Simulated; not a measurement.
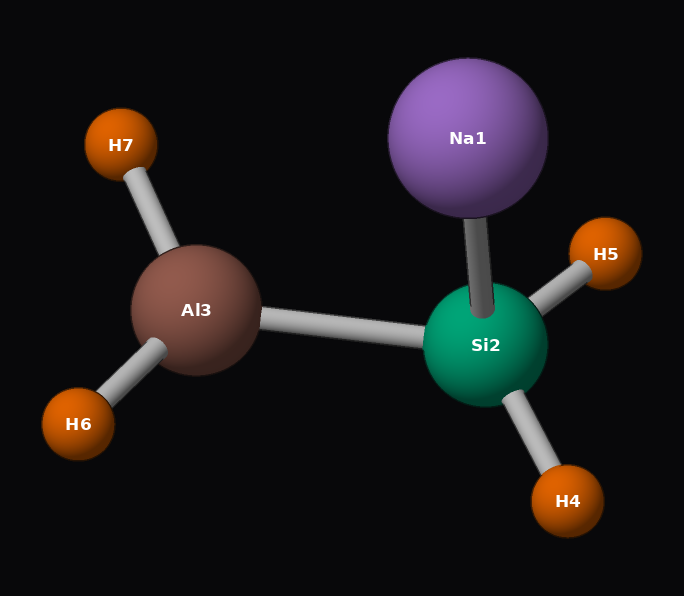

The questions are on Mulliken charges. The geometry was computed by an optimisation with PBE-D4/def2-SVP. No frequency run is at hand to confirm it as a minimum. Properties computed with RKS PBE-D4/def2-SVP.

> Which atom carries the highest charge (most positive or least negative)?

Na1 (0.38 e).

> And the lowest?

Si2 (−0.33 e).

List the Mulliken charges.

```csv
atom,value (e)
Na1,0.38
Si2,−0.33
Al3,0.28
H4,−0.03
H5,−0.03
H6,−0.14
H7,−0.14
```

Mulliken values depend strongly on the basis set and can even reverse the polarity of a bond.

The run behind this (7 atoms in its input) took 40 s of wall time on 2 threads of Arm Neoverse V2. The host was shared, so the time is rough. The program was a development build.
